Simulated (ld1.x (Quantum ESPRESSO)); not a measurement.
# A TM potential for cadmium, from input to tests

Aim: build the potential from the settings below, then test how well it stands in for the atom: other configurations, scattering, ghost states and the plane-wave cutoff that it needs.

Method: ld1.x (Quantum ESPRESSO) 7.5, LDA (PW92), scalar-relativistic.

## 1. The design

Typed settings, in words:

| Item | Value |
| --- | --- |
| element | cadmium (Cd, Z = 48) |
| type | norm-conserving Troullier–Martins (Kleinman–Bylander form) |
| frozen core | [Ar] 3d10 |
| valence charge | 20 |
| reference configuration | 4s2 4p6 4d10 5s2 5p0 |
| partial waves | 4s (bound): rc 1.30 bohr; 4p (bound): rc 1.10 bohr; 4f channel at -0.15 Ry: rc 1.85 bohr; 4d (bound): rc 1.75 bohr |
| occupied shells without a wave | 5s |
| local potential | the d channel |
| core correction | a·sin(br)/r model core, default radius (core density twice the valence density) |

The nodes and maxima of the atom's own shells, from an earlier all-electron run, set the scale for the radii.

All-electron outer shells of the reference configuration (LDA (PW92), scalar-relativistic, ld1.x):

```tsv
shell	level (eV)	outermost node (bohr)	outermost maximum (bohr)
3p	-600.93	0.14	0.32
3d	-394.00	–	0.27
4s	-105.84	0.43	0.79
4p	-66.99	0.43	0.84
4d	-11.90	0.42	0.98
5s	-5.96	1.07	2.32
5p	-1.33	1.20	3.25
```

## 2. Generating the potential

Cd.in

```
 &input
   title='Cd', zed=48., rel=1, dft='PW', iswitch=3,
   config='[Kr] 4d10 4f-2 5s2 5p0',
   nld=4, rlderiv=2.00, eminld=-10.0, emaxld=5.0, deld=0.04
 /
 &inputp
   pseudotype=2, tm=.true., lloc=2,
   nlcc=.true.,
   file_pseudopw='Cd.UPF', file_wfcaegen='ae.wfc', file_wfcncgen='nc.wfc', file_beta='beta', file_chi='chi'
 /
4
4S  1  0   2.00   0.00  1.30  1.30  0.0
4P  2  1   6.00   0.00  1.10  1.10  0.0
4F  4  3  -2.00  -0.15  1.85  1.85  0.0
4D  3  2  10.00   0.00  1.75  1.75  0.0
 &test
   configts(1)='4s2 4p6 4d10 5s2 5p0'
 /
```

On the command line:

```sh
$ ld1.x < Cd.in > Cd.out
```

Output in Cd.out (without the banner and most projector matrices):

```text
     Program LD1 v.7.5
     --------------------------- All-electron run ----------------------------

     Cd
     scalar relativistic calculation

     atomic number is 48.00
     dft =PW   lsd =0 sic =0 latt =0  beta=0.20 tr2=1.0E-14
     Exchange-correlation= PW
                           (   1   4   0   0   0   0   0)
     mesh =1239 r(mesh) =  99.86297 a.u. xmin = -7.00 dx = 0.01250
     1 Ry =  13.60569312 eV, c = 137.03599908

     n l     nl                  e(Ry)          e(Ha)          e(eV)
     1 0     1S 1( 2.00)     -1947.2309      -973.6155    -26493.4263
     2 0     2S 1( 2.00)      -289.1565      -144.5783     -3934.1749
     2 1     2P 1( 6.00)      -259.6245      -129.8122     -3532.3707
     3 0     3S 1( 2.00)       -53.8558       -26.9279      -732.7459
     3 1     3P 1( 6.00)       -44.1678       -22.0839      -600.9339
     4 0     4S 1( 2.00)        -7.7794        -3.8897      -105.8447
     4 1     4P 1( 6.00)        -4.9236        -2.4618       -66.9889
     3 2     3D 1(10.00)       -28.9583       -14.4792      -393.9978
     4 2     4D 1(10.00)        -0.8745        -0.4373       -11.8986
     5 0     5S 1( 2.00)        -0.4377        -0.2188        -5.9551
     5 1     5P 1( 0.00)        -0.0974        -0.0487        -1.3257

     final scf error:  2.4E-15 reached in  26 iterations

     Etot =  -11179.222207 Ry,   -5589.611104 Ha, -152101.066705 eV

     Ekin =   11629.846639 Ry,    5814.923319 Ha,  158232.124437 eV
     Encl =  -27039.616943 Ry,  -13519.808471 Ha, -367892.730286 eV
     Eh   =    4528.955143 Ry,    2264.477571 Ha,   61619.573839 eV
     Exc  =    -298.407046 Ry,    -149.203523 Ha,   -4060.034694 eV

     normalization and overlap integrals

     s(1S/1S) =  1.000000  <r> =   0.0304  <r2> =    0.0013  r(max) =   0.0198
     s(2S/2S) =  1.000000  <r> =   0.1318  <r2> =    0.0205  r(max) =   0.1112
     s(2P/2P) =  1.000000  <r> =   0.1149  <r2> =    0.0161  r(max) =   0.0888
     s(3S/3S) =  1.000000  <r> =   0.3590  <r2> =    0.1474  r(max) =   0.3259
     s(3P/3P) =  1.000000  <r> =   0.3576  <r2> =    0.1484  r(max) =   0.3178
     s(4S/4S) =  1.000000  <r> =   0.8785  <r2> =    0.8751  r(max) =   0.7916
     s(4P/4P) =  1.000000  <r> =   0.9598  <r2> =    1.0568  r(max) =   0.8427
     s(3D/3D) =  1.000000  <r> =   0.3350  <r2> =    0.1335  r(max) =   0.2668
     s(4D/4D) =  1.000000  <r> =   1.2923  <r2> =    2.0439  r(max) =   0.9790
     s(5S/5S) =  1.000000  <r> =   2.8669  <r2> =    9.5132  r(max) =   2.3194
     s(5P/5P) =  1.000000  <r> =   4.3464  <r2> =   22.7000  r(max) =   3.2505

     ------------------------ End of All-electron run ------------------------

     --------------------- Generating NC pseudopotential ---------------------

      Generating local pot.: lloc=2, matching radius rcloc =   1.7500

      Computing core charge for nlcc:

       r > 0.57 : true rho core
       r < 0.57 : rho core = a sin(br)/r    a=  49.08  b=   4.72

      Integrated core pseudo-charge :   9.54

      Wfc   4S  rcut= 1.289  Using Troullier-Martins method

      Wfc   4P  rcut= 1.109  Using Troullier-Martins method

      Wfc   4F  rcut= 1.829  Using Troullier-Martins method

     ------------------- End of pseudopotential generation -------------------

     [... the all-electron block is printed once more ...]


     Computing logarithmic derivative in   2.00886
     Computing logarithmic derivative in   2.00886
     Computing the partial wave expansion
     R is outside the sphere for l=    0 j= 0.00
     R is outside the sphere for l=    1 j= 0.00
       no projector for channel:   2
     R is outside the sphere for l=    3 j= 0.00

     ---------------------- Testing the pseudopotential ----------------------

     Cd
     scalar relativistic calculation

     atomic number is 48.00   valence charge is 20.00
     dft =PW   lsd =0 sic =0 latt =0  beta=0.20 tr2=1.0E-14
     mesh =1239 r(mesh) =  99.86297 xmin = -7.00 dx = 0.01250

     n l     nl             e AE (Ry)        e PS (Ry)    De AE-PS (Ry)
     1 0     4S   1( 2.00)       -7.77944       -7.77945        0.00000
     2 1     4P   1( 6.00)       -4.92359       -4.92367        0.00008
     3 2     4D   1(10.00)       -0.87453       -0.87453        0.00000
     2 0     5S   1( 2.00)       -0.43769       -0.47148        0.03379  !
     3 1     5P   1( 0.00)       -0.09743       -0.09569       -0.00174

     eps = 2.4E-15  iter = 18

     Etot =  -11179.222207 Ry,   -5589.611104 Ha, -152101.066705 eV
     Etotps =  -360.688503 Ry,    -180.344251 Ha,   -4907.417082 eV

     Ekin =     119.881626 Ry,      59.940813 Ha,    1631.072614 eV
     Encl =    -730.058435 Ry,    -365.029217 Ha,   -9932.951028 eV
     Ehrt =     290.150809 Ry,     145.075405 Ha,    3947.702873 eV
     Ecxc =     -58.524478 Ry,     -29.262239 Ha,    -796.266091 eV
     (Ecc =     -23.543463 Ry,     -11.771731 Ha,    -320.325131 eV)
     Epseu=      17.861975 Ry,       8.930987 Ha,     243.024550 eV

     ---------------------- End of pseudopotential test ----------------------
```

Run time: 1.6 s. Hardware: 1 thread of Neoverse-V2, shared host. This counts the later configuration tests of the new file too.

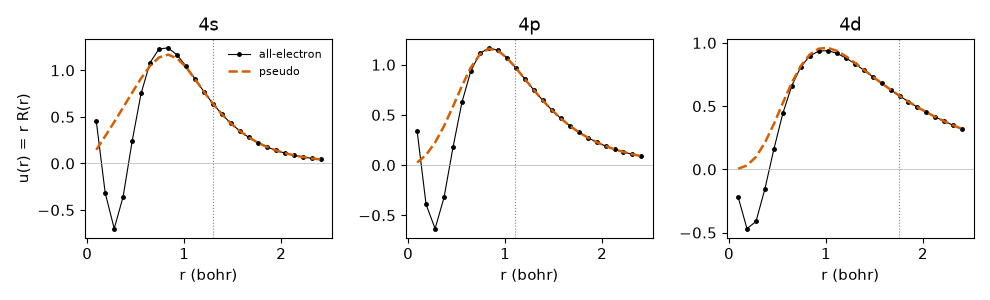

All-electron and pseudo partial waves (4s, 4p, 4d), with the matching radii dotted. The curves join 26 sampled radii, too few to resolve the innermost nodes.

[end of part 1 of 2]
